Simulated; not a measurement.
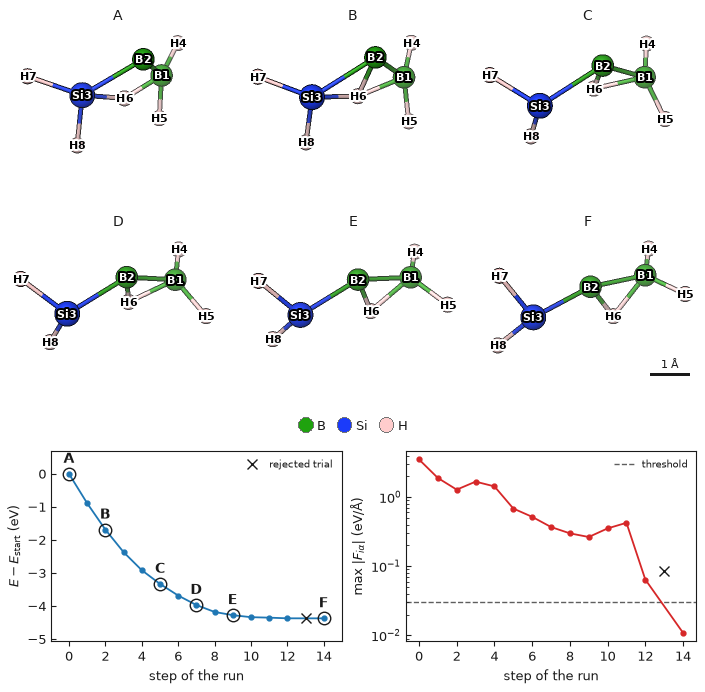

Frames of a relaxation of B$_{2}$SiH$_{5}$ (charge −1), marked on the history of the run. The picture is a ball-and-stick view, seen at a tilt.

Computed with an electronic-structure code, RKS PBE-D4/def2-SVPD. Settings: force threshold 0.03 eV/Å; at most 250 steps.

### Describe the path.

Over 13 accepted moves (14 points after the start) the energy falls by 4.368 eV. Largest force component: 3.5 eV/Å at the start, 0.011 eV/Å at the end. The line search rejected the trial step at point 13 of the run, counted from 0. The largest move after the best rigid fit is that of H5, 1.85 Å. By element the largest moves are H 1.85 Å, B 1.24 Å, Si 0.72 Å. Some distances before and after: Si3–H6 1.472 → 2.819 Å, B1–Si3 2.420 → 3.480 Å, B2–H6 1.733 → 1.389 Å, B1–H6 1.150 → 1.402 Å. Bonds break, among them: Si3–H6 (1.47 → 2.82 Å). Among the angles between lasting bonds that change: B1–B2–Si3 87.3° → 164.8°, H5–B1–H6 62.7° → 106.9°, H4–B1–H6 138.0° → 105.4°. From step 0 to 2: H5 moves most (0.39 Å), energy −1.687 eV. From step 2 to 5: H5 moves most (0.58 Å), energy −1.640 eV. From step 5 to 7: H5 moves most (0.39 Å), energy −0.638 eV. From step 7 to 9: H atoms move most (0.38 Å), energy −0.307 eV. From step 9 to 14: H8 moves most (0.35 Å), energy −0.096 eV.

Timing: the run behind this (8 atoms in its input) took 15 s of wall time on 2 threads of Intel Xeon 6975P-C. The command was `dft run in.yaml --threads 2 --pin off --events-out ev --progress --plain --max-ram 4352MiB`. The host was shared, so the time is rough. The program was a development build.
